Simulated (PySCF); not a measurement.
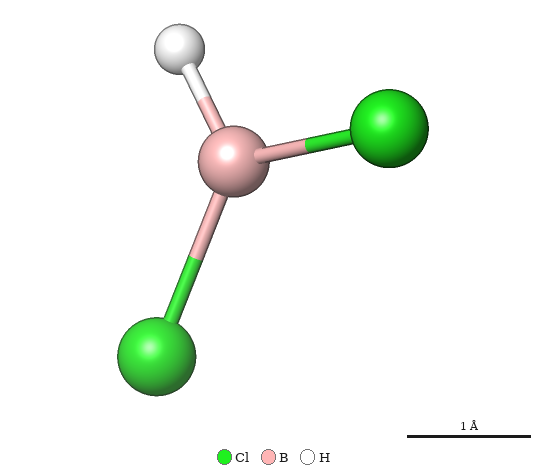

The picture shows a molecular structure as a ball-and-stick model. Every bond is drawn as one stick, whatever its order.

The geometry was computed by an optimisation with PBE0-D3(BJ)/def2-TZVP. No frequency run is at hand to confirm it as a minimum.

Describe the molecule.

It has 4 atoms: 1 boron, 2 chlorine and 1 hydrogen (BCl2H). As SMILES it reads `ClBCl`. Among its groups: B–H bond. The point group is C2v. All atoms lie on one plane. Coordination: 1 B trigonal planar.

The PBE0-D3(BJ)/def2-TZVP geometry optimisation behind this (4 atoms in its input) took 26 s of wall time on one thread of Arm Neoverse N1, with a peak memory of 0.42 GiB. The host was shared, so the time is rough.
